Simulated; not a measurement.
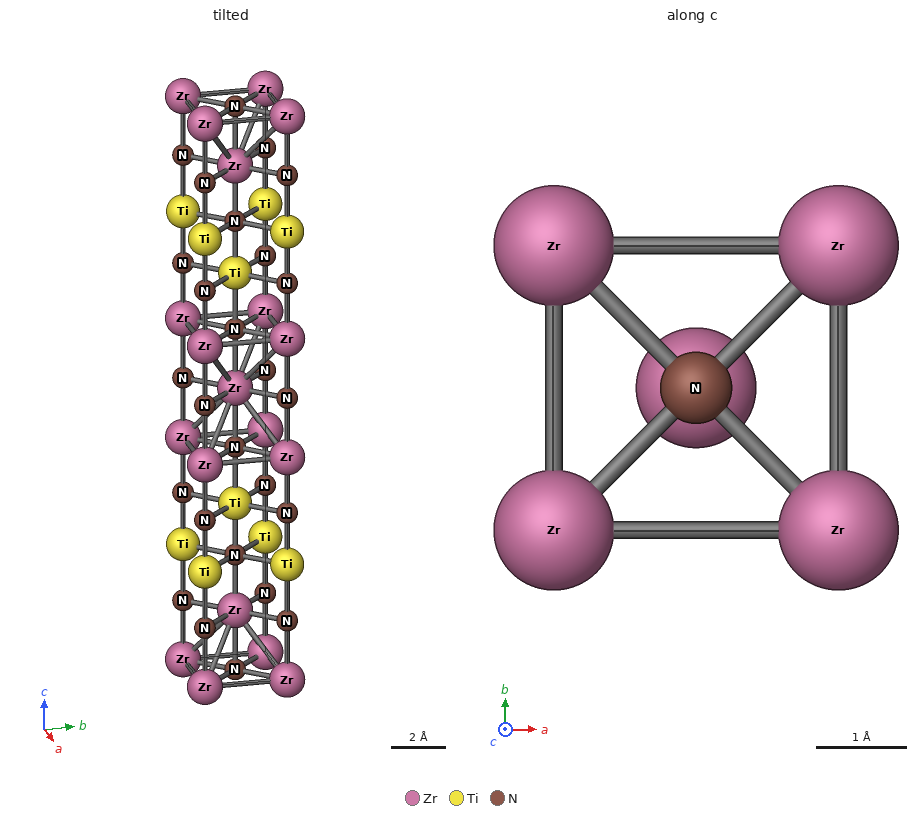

Structure drawing (ball-and-stick), viewed slightly off an axis and along the c axis. The parallelepiped is the conventional unit cell. Cell: a = 3.17 Å, b = 3.17 Å, c = 22.31 Å, α = 90.00°, β = 90.00°, γ = 90.00°.

The starting point was a structure type filled with these elements by a generator (whether the compound takes this form wasn't checked). Earlier steps of the study, as a rule a relaxation of our own, may have changed the cell and positions, so they can lie some per cent off the listed ones. It was the input of a calculation with the program.

What can be read from this drawing?

Chemical formula Zr3Ti2N5. The lattice is body-centred tetragonal and the space group I4/mmm (No. 139). Counting shared atoms by their share gives 6 Zr, 4 Ti, 10 N, or 20 atoms.

Computational set-up: DFT PBE, scalar-relativistic, plane waves, PAW, cutoff 420 eV, k-points about 0.17 Å⁻¹ apart, Gaussian smearing of 0.1 eV, no spin polarisation.

Predict the gap.

A metal: bands cross the Fermi level.

How are the electrons shared out in a Bader analysis?

Zr +1.89 to +1.95 e; Ti +1.70 e; N -1.89 to -1.79 e.

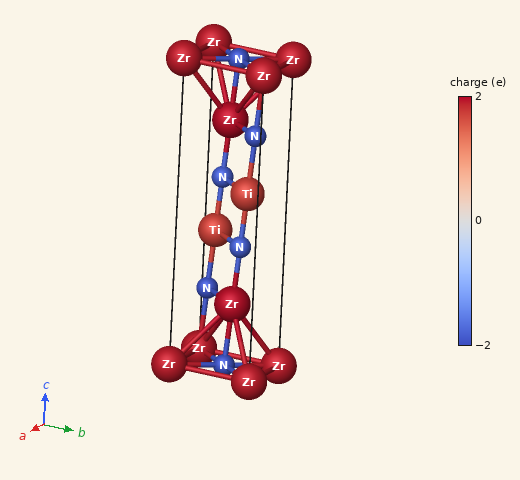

The atoms coloured by those charges. The run's cell of 10 atoms is drawn in a reduced setting, so axes and origin can differ from the first picture.

Has the structure come to rest?

Yes. All forces vanish to within 0.01 eV/Å. The pressure is 0.0 GPa, close to zero.

Time and hardware: the PBE single point behind this (10 atoms in its input) took 59 s of wall time on 4 threads of AMD EPYC 9R45 (Zen 5), with a peak memory of 3 GiB. The command was `dft run input.yaml --threads 4 --pin off --max-ram 8192MiB --backend cpu --events-out ev --progress --plain --runs-dir out`. The host was shared, and the program was a development build.
